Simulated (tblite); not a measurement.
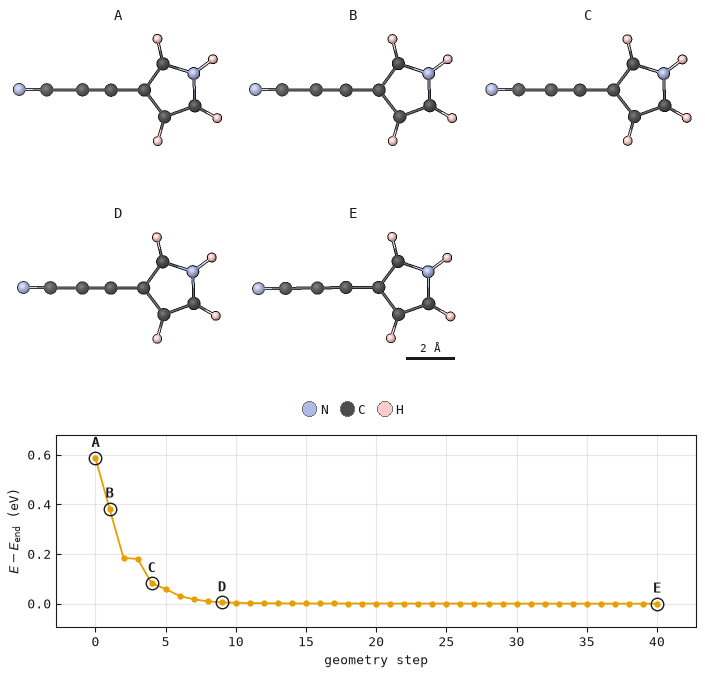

Frames of a relaxation of C7H4N2, marked on the history of the run. A ball-and-stick model, seen face on.

Method: GFN2-xTB geometry optimisation, gas phase (tblite). 

Question: Describe the path.

Answer: Over 40 geometry steps the energy falls by 0.587 eV. The largest move after the best rigid fit is that of an N atom, 0.19 Å. By element the largest moves are N 0.19 Å, C 0.16 Å, H 0.09 Å. Among the contacts that change: C–C 1.524 → 1.356 Å, C–C 1.422 → 1.395 Å, C–N 1.175 → 1.151 Å, C–N 1.371 → 1.352 Å. Bond angles that change, for instance: N–C–H 119.8° → 122.5°, C–C–H 132.3° → 129.6°. The run took 0.17 s on 1 thread of Arm Neoverse V2, with other jobs on the host. From step 0 to 1: a C atom moves most (0.06 Å), energy −0.204 eV. From step 1 to 4: a C atom moves most (0.07 Å), energy −0.301 eV. From step 4 to 9: an N atom moves most (0.07 Å), energy −0.077 eV. From step 9 to 40: an H atom moves most (0.06 Å), energy −0.005 eV.

| step | E − E(0), eV |
| --- | --- |
| 0 | 0.0000 |
| 1 | -0.2039 |
| 2 | -0.4029 |
| 3 | -0.4066 |
| 4 | -0.5048 |
| 5 | -0.5284 |
| 6 | -0.5560 |
| 7 | -0.5696 |
| 8 | -0.5778 |
| 9 | -0.5820 |
| 10 | -0.5836 |
| 12 | -0.5854 |
| 13 | -0.5858 |
| 15 | -0.5863 |
| 16 | -0.5864 |
| 18 | -0.5864 |
| 19 | -0.5865 |
| 21 | -0.5865 |
| 23 | -0.5866 |
| 24 | -0.5866 |
| 26 | -0.5867 |
| 27 | -0.5867 |
| 29 | -0.5868 |
| 31 | -0.5868 |
| 32 | -0.5868 |
| 34 | -0.5869 |
| 35 | -0.5870 |
| 37 | -0.5871 |
| 38 | -0.5871 |
| 40 | -0.5871 |
